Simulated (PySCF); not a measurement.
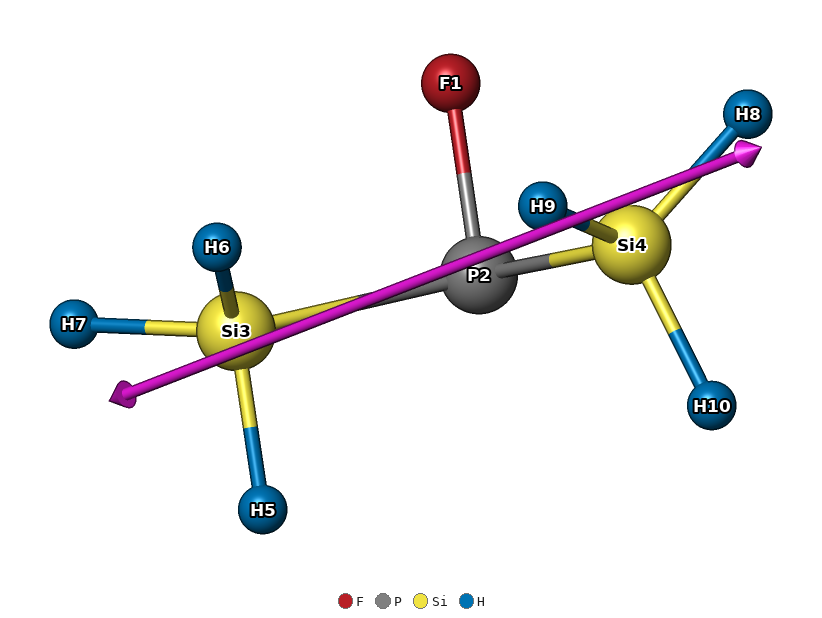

The double arrow shows the direction of the transition dipole to excited singlet state 4 (its length means nothing). Geometry: a distorted geometry made from a computed GFN2-xTB structure, not a minimum. Method: TDDFT CAM-B3LYP/def2-SVPD, vertical, gas phase, core orbitals frozen in the response (PySCF 2.14.0).

**Give its energy, strength and character.**

6.29 eV (197 nm), oscillator strength 0.11, mainly HOMO → LUMO+2 (weight 0.83); transition dipole 2.12 D.

Cost: the TDDFT CAM-B3LYP/def2-SVPD run behind this (10 atoms in its input) needed 26 s (wall time) on one thread (processor not recorded).
